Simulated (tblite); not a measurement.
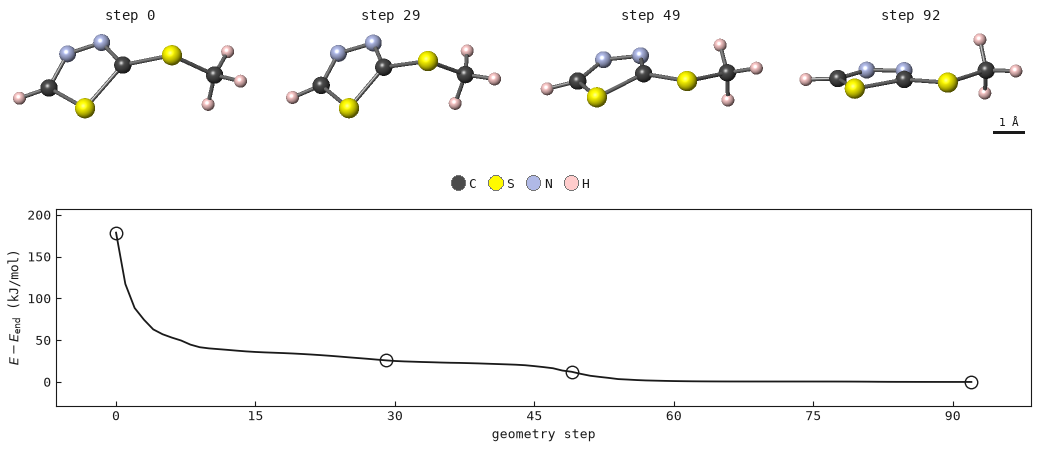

Frames of a relaxation of C3H4N2S2, marked on the history of the run. Style: ball-and-stick. Shown at a tilt.

Theory: GFN2-xTB geometry optimisation, gas phase (tblite). 

Question: What happens along the run?

Answer: Over 92 geometry steps the energy falls by 178.7 kJ/mol. The largest move after the best rigid fit is that of an N atom, 1.22 Å. Largest moves by element: N 1.22 Å, H 1.02 Å, S 0.93 Å, C 0.47 Å. Among the contacts that change: C–S 1.865 → 1.760 Å, C–S 1.802 → 1.722 Å, N–N 1.255 → 1.322 Å, C–H 1.126 → 1.085 Å. Bond angles that change, for instance: N–C–S 96.4° → 113.6°, N–C–S 99.4° → 114.2°, C–S–C 112.4° → 98.9°. Groups turn about C–S by about 90°, C–S by about 25°. From step 0 to 29: an H atom moves most (0.67 Å), energy −152.9 kJ/mol. From step 29 to 49: S atoms move most (0.63 Å), energy −13.7 kJ/mol. From step 49 to 92: an N atom moves most (0.48 Å), energy −12.2 kJ/mol.

```
step  E − E(0), kJ/mol
   0              0.00
   1            -61.46
   2            -90.20
   3           -104.20
   4           -115.80
   5           -121.60
   6           -125.63
   7           -129.14
   8           -134.04
   9           -137.16
  10           -138.56
  14           -142.16
  19           -144.67
  23           -147.42
  27           -150.98
  32           -154.50
  36           -155.78
  40           -156.93
  45           -159.78
  49           -166.54
  53           -173.91
  57           -176.92
  62           -177.96
  66           -178.17
  70           -178.20
  75           -178.22
  79           -178.29
  83           -178.59
  88           -178.70
  92           -178.73
```

The GFN2-xTB geometry optimisation behind this (11 atoms in its input) took 0.51 s (wall time) on one thread of Intel Xeon Platinum 8488C, with a peak memory of 0.18 GiB. The host was shared, so the time is rough.
